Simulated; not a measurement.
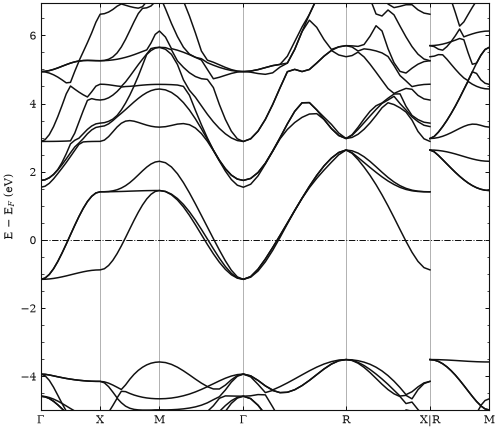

Band structure. Energies are counted from the Fermi level.

The input:

```
crystal:
  lattice:
    - [4.0617222034, 0.0, 0.0]
    - [0.0, 4.0617222034, 0.0]
    - [0.0, 0.0, 4.0617222034]
  atoms:
    - { symbol: Sr, position: [0.0, 0.0, 0.0] }
    - { symbol: Nb, position: [0.5, 0.5, 0.5] }
    - { symbol: O, position: [0.5, 0.0, 0.5] }
    - { symbol: O, position: [0.5, 0.5, 0.0] }
    - { symbol: O, position: [0.0, 0.5, 0.5] }
basis:
  ecutwfc: 420
kpoints:
  mp_grid: { grid: [10, 10, 10] }
  band_path:
    path:
      - [[0.0, 0.0, 0.0], [0.0, 0.5, 0.0], [0.5, 0.5, 0.0], [0.0, 0.0, 0.0], [0.5, 0.5, 0.5], [0.0, 0.5, 0.0]]
      - [[0.5, 0.5, 0.5], [0.5, 0.5, 0.0]]
    npoints: 14
hamiltonian:
  xc: pbesol
scf:
  occupations: { method: gaussian, width: 0.1 }
  n_extra_bands: 12
output:
  forces: true
  stress: true
  eigenvalues: true
  populations: true
  dos: { projected: true, de: 0.02, nscf_kmesh: { grid: [12, 12, 12] } }
  bader: true
  write_density: true
  write_potential: true
  elf: true
  volumetric_format: npy
```

Command:
```bash
dft run input.yaml --threads 1 --pin off --max-ram 2560MiB --backend cpu --events-out ev --progress --plain --runs-dir out
```

Is there a gap at the Fermi level?

A metal: 3 bands cross the Fermi level along this path.

Which levels at R lie nearest to the Fermi level?

At R the nearest levels lie 3.51 eV below and 2.64 eV above the Fermi level.

The structure is an invented one, so it need not be a known or stable phase. The electron count is odd and the run has no spin polarisation, so a magnetic state may lie lower. The cell is at −6 GPa in this functional.

The PBEsol single point behind this (5 atoms in its input) took 57 s of wall time on one thread of Arm Neoverse V1, with a peak memory of 0.41 GiB. The host was shared with other jobs. The program was a development build.
